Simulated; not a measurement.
## Geometry relaxation, with input and output: CH6Cl2OSi (part 1 of 2)

The run: geometry relaxation of CH6Cl2OSi. Method and program: RKS PBE0-D4/def2-SVP.

The input holds or restrains some coordinates. It belongs to a series of runs on one base structure; here: pulled along the bonds that form and break, towards end B.

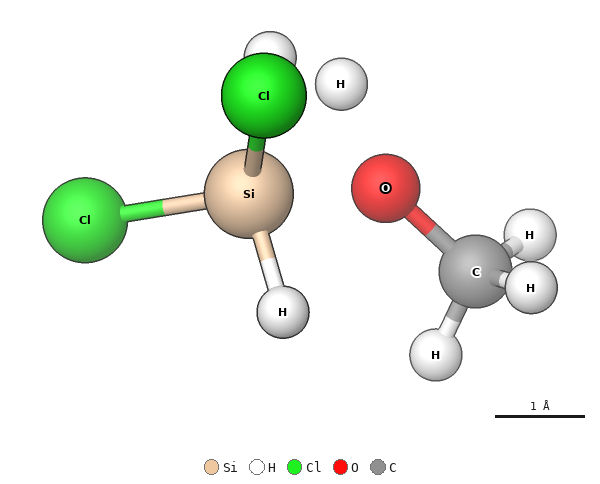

The structure as given in the input (ball-and-stick view, seen at a tilt). Bond lengths as drawn: Cl–Si 2.02 Å, C–H 1.09 Å, C–O 1.41 Å and H–Si 1.46 Å.

Input
```yaml
crystal:
  periodic: [false, false, false]
  atoms:
    - { symbol: Si, position_ang: [-0.093, -1.2474, -0.7195] }
    - { symbol: H, position_ang: [1.4345, -1.2479, 0.3699] }
    - { symbol: Cl, position_ang: [1.0476, -1.5569, -2.354] }
    - { symbol: Cl, position_ang: [-0.8394, -2.8535, 0.248] }
    - { symbol: H, position_ang: [-1.2844, -0.6175, -1.2804] }
    - { symbol: H, position_ang: [1.3299, -0.3445, 0.7365] }
    - { symbol: O, position_ang: [0.3157, 0.3939, 0.461] }
    - { symbol: C, position_ang: [-0.3527, 1.6269, 0.6018] }
    - { symbol: H, position_ang: [-0.3623, 2.1637, -0.3506] }
    - { symbol: H, position_ang: [-1.3767, 1.4621, 0.9423] }
    - { symbol: H, position_ang: [0.1809, 2.2213, 1.3451] }
basis:
  gaussian: { orbitals: def2-SVP }
hamiltonian:
  xc: pbe0
  dispersion: d4
relax:
  f_tol: 0.15
  max_steps: 25
  restrain:
    - { distance: [0, 6], at: 1.77, k: 30.0 }
    - { distance: [5, 1], at: 0.62, k: 30.0 }
    - { distance: [0, 1], at: 2.72, k: 30.0 }
    - { distance: [5, 6], at: 2.27, k: 30.0 }
output:
  orbitals: {}
```

Machine: 2 threads of Intel Xeon (Sapphire Rapids), 16 GiB of memory available, shared host.

Command:
```bash
dft run input.yaml --threads 2 --pin off --max-ram 3072MiB --backend cpu --events-out ev --progress --plain --runs-dir out
```

The program's output
```
The last accepted step is kept in [file] (removed where the run ends without a failure and the disk answers)
Engine: dft, x86_64-unknown-linux-gnu
Functional definition: PBE0
  parameter a = 0.25
  parameter kappa = 0.804
  parameter beta = 0.06672455060314922
  exchange = (1 - a)*pbe_x(kappa = kappa, mu = beta*pi^2/3) + a*exact_x
  correlation = pbe_c(beta = beta)
1153 factors; integrals over basis functions are off by at most 3.3e-4 eV
mean field evaluation 1: about -36073.3806 eV, gradient 4.2e1 eV
mean field evaluation 2: about -36063.5143 eV, gradient 8.1e1 eV
mean field evaluation 4: about -36077.1512 eV, gradient 3.4e0 eV
mean field evaluation 8: about -36077.1874 eV, gradient 3.8e-2 eV
mean field -36077.18744287 eV, -1325.8121845293 hartree, gradient 2.3e-5 eV, S^2 0.000000; 0 other end points of the search recorded, 0 dependent functions left out
the calculation of the forces begins
reference -36077.18746946 eV, -1325.8121855065 hartree; 34, 34 occupied and 78, 78 virtual orbitals, 1153 factors
relax step   1: F+E_penalty+E_count = -36077.43167469 eV  Δ(F+E_penalty+E_count) = +0.000e0 eV  max|allowed force component| = 2.764e0 eV/Å  E_restraint = 28.48545654 eV  max|allowed force component, restraints' pulls added| = 2.742e1 eV/Å  Δτ_max = 0.0000 Å  (26 SCF iters, accepted)
  distance Si 0 - O 6 = 2.0626 Å
  distance H 5 - H 1 = 0.9805 Å
  distance Si 0 - H 1 = 1.8762 Å
  distance H 5 - O 6 = 1.2844 Å
these checks for a lower state are left out or cut short: starts, cluster_reference, orbital_swaps, neighbouring_geometries, increment
1153 factors; integrals over basis functions are off by at most 3.2e-4 eV
mean field evaluation 16: about -36076.3169 eV, gradient 1.5e1 eV
mean field -36077.39422759 eV, -1325.8197837277 hartree, gradient 1.9e-5 eV, S^2 0.000000; 0 other end points of the search recorded, 0 dependent functions left out
[... from here on the field's lines of each further geometry are left out, up to the last ...]
relax step   2: F+E_penalty+E_count = -36077.63022152 eV  Δ(F+E_penalty+E_count) = -1.985e-1 eV  max|allowed force component| = 3.007e0 eV/Å  E_restraint = 12.83137062 eV  max|allowed force component, restraints' pulls added| = 1.719e1 eV/Å  Δτ_max = 0.1948 Å  (34 SCF iters, accepted)
relax step   3: F+E_penalty+E_count = -36077.71804176 eV  Δ(F+E_penalty+E_count) = -8.782e-2 eV  max|allowed force component| = 5.035e0 eV/Å  E_restraint = 4.00962521 eV  max|allowed force component, restraints' pulls added| = 9.037e0 eV/Å  Δτ_max = 0.1947 Å  (34 SCF iters, accepted)
relax step   4: F+E_penalty+E_count = -36078.73207122 eV  Δ(F+E_penalty+E_count) = -1.014e0 eV  max|allowed force component| = 3.431e0 eV/Å  E_restraint = 0.37382097 eV  max|allowed force component, restraints' pulls added| = 2.721e0 eV/Å  Δτ_max = 0.1949 Å  (30 SCF iters, accepted)
relax step   5: F+E_penalty+E_count = -36079.47959115 eV  Δ(F+E_penalty+E_count) = -7.475e-1 eV  max|allowed force component| = 2.509e0 eV/Å  E_restraint = 0.21088527 eV  max|allowed force component, restraints' pulls added| = 9.711e-1 eV/Å  Δτ_max = 0.1948 Å  (29 SCF iters, accepted)
relax step   6: F+E_penalty+E_count = -36079.59257106 eV  Δ(F+E_penalty+E_count) = -1.130e-1 eV  max|allowed force component| = 2.146e0 eV/Å  E_restraint = 0.15303603 eV  max|allowed force component, restraints' pulls added| = 3.875e-1 eV/Å  Δτ_max = 0.2000 Å  (29 SCF iters, accepted)
relax step   7: F+E_penalty+E_count = -36079.65231578 eV  Δ(F+E_penalty+E_count) = -5.974e-2 eV  max|allowed force component| = 1.455e0 eV/Å  E_restraint = 0.21771764 eV  max|allowed force component, restraints' pulls added| = 9.946e-1 eV/Å  Δτ_max = 0.1964 Å  (27 SCF iters, rejected (line search))
relax step   8: F+E_penalty+E_count = -36079.62814464 eV  Δ(F+E_penalty+E_count) = -3.557e-2 eV  max|allowed force component| = 2.205e0 eV/Å  E_restraint = 0.15451659 eV  max|allowed force component, restraints' pulls added| = 1.980e-1 eV/Å  Δτ_max = 0.0981 Å  (28 SCF iters, accepted)
the calculation of the forces begins
reference -36079.39341338 eV, -1325.8932524505 hartree; 34, 34 occupied and 78, 78 virtual orbitals, 1153 factors
relax step   9: F+E_penalty+E_count = -36079.63560129 eV  Δ(F+E_penalty+E_count) = -7.457e-3 eV  max|allowed force component| = 2.267e0 eV/Å  E_restraint = 0.15244875 eV  max|allowed force component, restraints' pulls added| = 6.471e-2 eV/Å  Δτ_max = 0.0772 Å  (28 SCF iters, accepted)
```

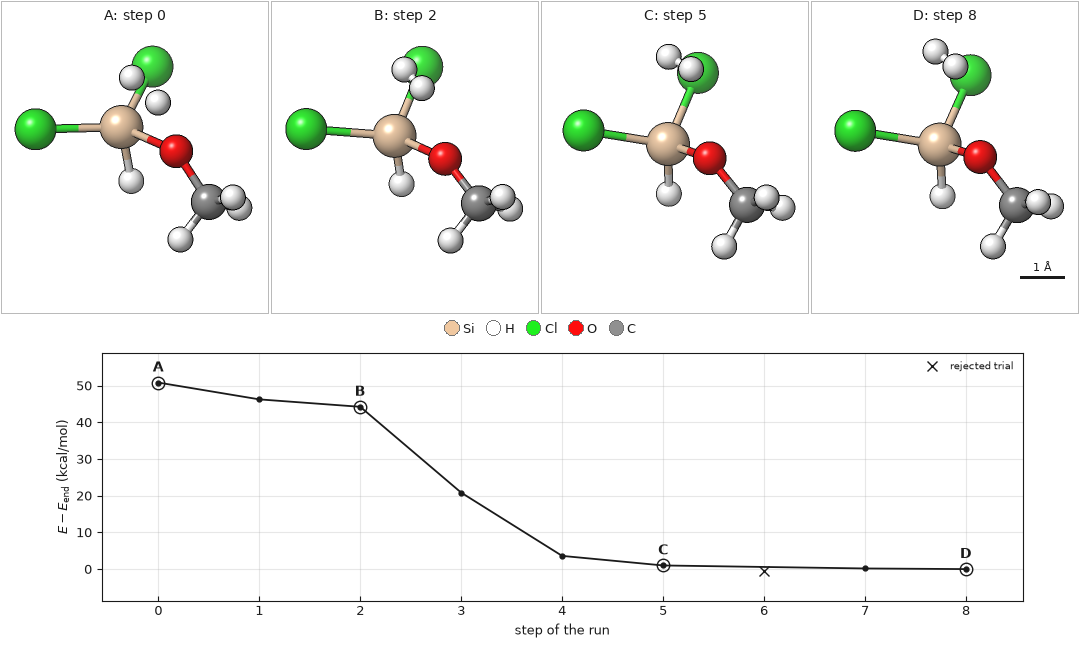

Frames of the restrained relaxation (ball-and-stick view, seen at a tilt) above the curves, on which the letters mark them (the first geometry is step 0 here and step 1 in the log).

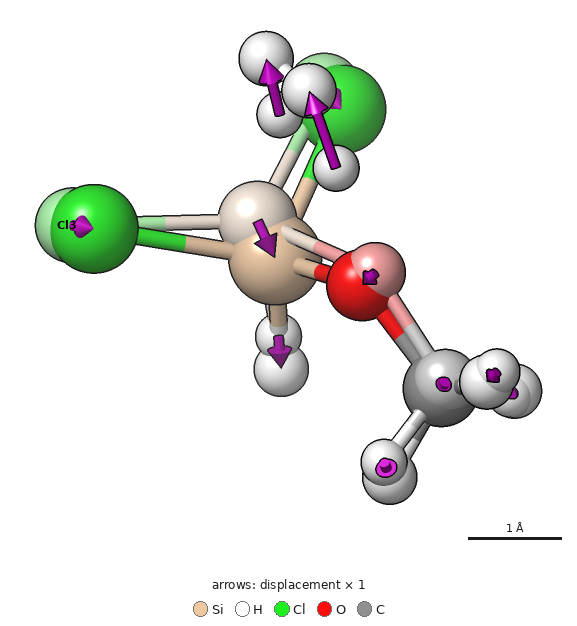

Start (faint) and end (solid) with the displacements as pink arrows, at true length (ball-and-stick view, seen at a tilt). The two geometries are laid on each other by the best rigid fit. The largest move after the best rigid fit is that of H6, 0.89 Å. Largest moves by element: H 0.89 Å, Si 0.45 Å, Cl 0.37 Å, O 0.22 Å, C 0.18 Å. Distances before and after: Si1–O7 2.063 → 1.712 Å, H2–H6 0.981 → 0.702 Å, Si1–Cl3 2.017 → 2.045 Å, Si1–H5 1.460 → 1.483 Å. New bonds form: H2–H6 (0.98 → 0.70 Å). Among the angles that change: H5–Si1–O7 92.2° → 109.0°, Cl3–Si1–Cl4 118.4° → 109.9°, Si1–O7–C8 131.2° → 123.0°. After 8 geometry steps the energy has fallen by 50.8 kcal/mol. The largest force component goes from 2.8 to 2.3 eV/Å. The line search rejected the trial step at point 6 (counted from 0) and went back. (Atoms are counted from 1 in the order of the input.)

```
  distance Si 0 - O 6 = 1.7123 Å
  distance H 5 - H 1 = 0.7020 Å
  distance Si 0 - H 1 = 2.7299 Å
  distance H 5 - O 6 = 2.2741 Å
1153 factors; integrals over basis functions are off by at most 3.9e-4 eV
mean field -36079.39338721 eV, -1325.8932514888 hartree, gradient 8.7e-6 eV, S^2 0.000000; 1 other end points of the search recorded, 0 dependent functions left out
the calculation of the forces begins
reference -36079.39341338 eV, -1325.8932524505 hartree; 34, 34 occupied and 78, 78 virtual orbitals, 1153 factors
Total energy: -36079.63562747 eV, -1325.9021536540 hartree
Atom 0 at    -0.321032    -0.869291    -0.732684 Å, force     0.311461     1.427958     0.843978 eV/Å
Atom 1 at     1.952274    -1.607341     0.586363 Å, force     0.367807    -2.266952    -0.981507 eV/Å
Atom 2 at     1.093389    -1.360624    -2.125609 Å, force     0.005001    -0.002105     0.003952 eV/Å
Atom 3 at    -0.790660    -2.514220     0.392182 Å, force    -0.008785    -0.001533     0.006515 eV/Å
Atom 4 at    -1.546321    -0.427479    -1.441807 Å, force     0.009434     0.002877     0.012836 eV/Å
Atom 5 at     1.916938    -0.984632     0.908509 Å, force    -0.021858     2.117004     1.167466 eV/Å
Atom 6 at     0.245420     0.411052     0.253189 Å, force    -0.665144    -1.223517    -1.030658 eV/Å
Atom 7 at    -0.495189     1.587329     0.483142 Å, force    -0.012852    -0.064706    -0.049635 eV/Å
Atom 8 at    -0.675694     2.154290    -0.446900 Å, force    -0.012949    -0.002728     0.000149 eV/Å
Atom 9 at    -1.468146     1.385128     0.964185 Å, force     0.000406    -0.004835     0.000478 eV/Å
Atom 10 at     0.089122     2.225987     1.159529 Å, force     0.027478     0.018537     0.026427 eV/Å
Dipole moment:    -0.290537     0.383052     0.012877 e Å
```

Trajectory as extended XYZ (Å, eV, eV/Å), 9 frames, from step=1 to step=9
```
11
Properties=species:S:1:pos:R:3:forces:R:3 step=1 energy=-36077.43167
Si   -0.0930   -1.2474   -0.7195    0.9825   2.7637   2.2500
H     1.4345   -1.2479    0.3699    0.3424  -0.3630  -0.0151
Cl    1.0476   -1.5569   -2.3540    0.5543  -0.2599  -0.6318
Cl   -0.8394   -2.8535    0.2480   -0.1575  -0.7343   0.3507
H    -1.2844   -0.6175   -1.2804   -0.3917   0.2690  -0.1438
H     1.3299   -0.3445    0.7365   -0.6774  -0.4529  -0.6146
O     0.3157    0.3939    0.4610   -0.6522  -1.3080  -1.1978
C    -0.3527    1.6269    0.6018    0.3130  -0.4967  -0.1362
H    -0.3623    2.1637   -0.3506   -0.0495   0.2772  -0.2165
H    -1.3767    1.4621    0.9423   -0.3611   0.0600   0.1404
H     0.1809    2.2213    1.3451    0.0973   0.2450   0.2146
11
Properties=species:S:1:pos:R:3:forces:R:3 step=2 energy=-36077.63022
Si   -0.1911   -1.1842   -0.7547    1.8691   2.4998   2.7334
H     1.5834   -1.2151    0.4912    0.7413  -0.9959  -0.0234
Cl    1.0481   -1.5576   -2.3555    0.0487  -0.0140   0.4842
Cl   -0.8403   -2.8556    0.2484    0.4029   0.1884  -0.0323
H    -1.3122   -0.6023   -1.2930   -2.1926   0.8118  -1.2048
H     1.4525   -0.4819    0.7471   -0.1322  -0.2109  -0.1498
O     0.1930    0.4002    0.3826    0.9006  -3.0074  -1.0089
C    -0.3670    1.6389    0.5974   -0.9398  -0.6014  -1.0002
H    -0.3654    2.1709   -0.3537   -0.2821   0.8009  -0.1960
H    -1.3842    1.4672    0.9441   -0.6905   0.6361   0.2423
H     0.1833    2.2197    1.3463    0.2746  -0.1074   0.1554
```

Cost: the PBE0-D4/def2-SVP relaxation behind this (11 atoms in its input) needed 25 s of wall time on 2 threads of Intel Xeon Platinum 8488C (Sapphire Rapids). The machine was shared, and the program was a development build.
